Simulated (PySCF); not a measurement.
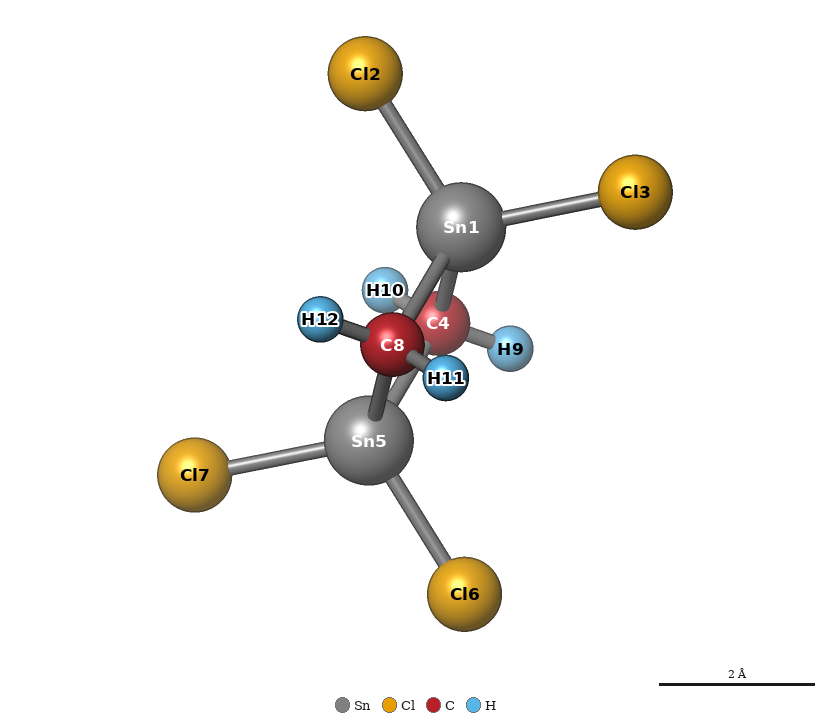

Orthographic view. Atoms fade into the background with distance from the viewer. Computed geometry: PBE0-D3(BJ)/def2-SVP optimisation. No frequency run is at hand to confirm it as a minimum.

Write a Z-matrix (Å, degrees) in the order of the atom numbers, with these reference atoms: 2 to 1; 3 to 1, 2; 4 to 1, 3, 2; 5 to 4, 1, 3; 6 to 5, 4, 1; 7 to 5, 4, 1; 8 to 5, 4, 1; 9 to 4, 1, 8; 10 to 4, 9, 5; 11 to 8, 5, 4; 12 to 8, 11, 5.

```
Sn 
Cl   1   2.338
Cl   1   2.338   2   110.5
C    1   2.168   3   113.8   2   128.5
Sn   4   2.169   1    88.9   3   117.5
Cl   5   2.338   4   112.8   1  -115.8
Cl   5   2.338   4   114.4   1   116.7
C    5   2.168   4    91.1   1    -0.1
H    4   1.100   1   113.9   8  -115.2
H    4   1.099   9   110.3   5  -130.1
H    8   1.099   5   114.1   4  -116.2
H    8   1.100  11   110.4   5   130.0
```

The PBE0-D3(BJ)/def2-SVP geometry optimisation behind this (12 atoms in its input) took 7.4 min of wall time on one thread of Intel Xeon at 2.5 GHz, with a peak memory of 0.85 GiB. The host was shared with other jobs.
